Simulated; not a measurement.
# Amorphous Al₂O₃: distribution of bond angles

Amorphous Al₂O₃ at 3.13 g/cm³. The cell comes from a melt at 4500 K, run with the pair potential of Pedone and co-workers (2006) and cooled to 300 K at 10 K/ps. After that cell and atoms were relaxed with PBE, which took the density from 3.05 to 3.13 g/cm³.

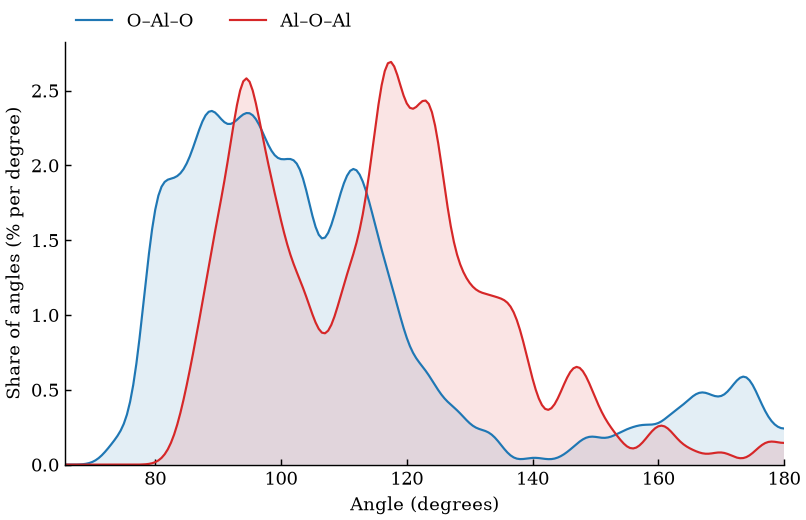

The O–Al–O angles average 107.1° with a standard deviation of 25.0°; 50 % of the Al atoms have four neighbours, 28 % five and 22 % six, counted to 2.5 Å. The Al–O–Al angles average 115.3° with a standard deviation of 18.9°. The curves are smoothed by 2°.

Unless a measurement is named, the values are calculated.

The run (cell relaxation, PBE, Al2O3, 125 atoms, k-mesh 1×1×1, cutoff 420 eV) took 2.5 min on 4 threads of Arm Neoverse V1, shared host.
